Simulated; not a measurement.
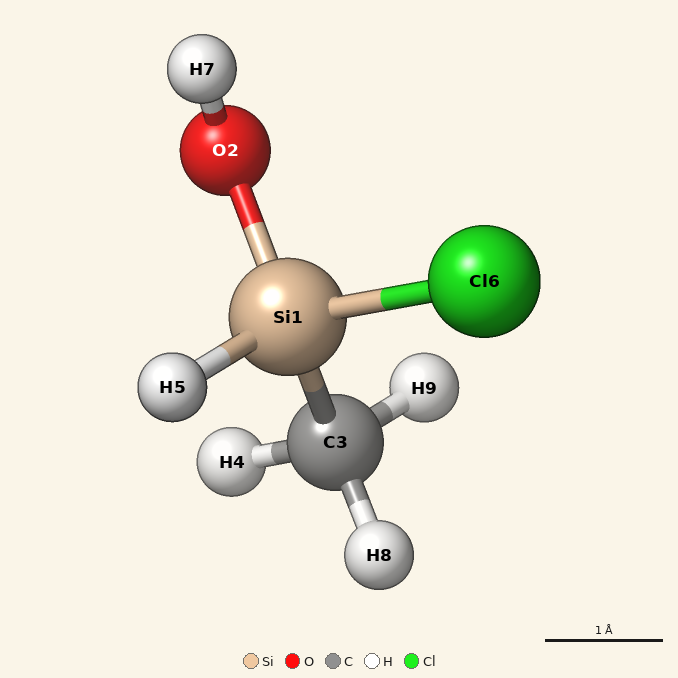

The view is orthographic, and the bar gives the scale. Computed geometry: PBE0-D4/def2-TZVP optimisation.

Give an XYZ file in the frame of the picture: x to the right, y up, z towards the viewer, origin at the mean of the atomic positions.

```xyz
9
CH5ClOSi
Si  -0.14   0.19   0.57
O   -0.68   1.62  -0.02
C    0.26  -0.89  -0.87
H   -0.63  -1.05  -1.48
H   -1.14  -0.41   1.49
Cl   1.54   0.49   1.72
H   -0.88   2.32   0.60
H    0.64  -1.85  -0.53
H    1.03  -0.42  -1.49
```

Run time: the PBE0-D4/def2-TZVP run behind this (9 atoms in its input) needed 51 s (wall time) on 4 threads of Arm Neoverse V2. The host was shared, and the program was a development build.
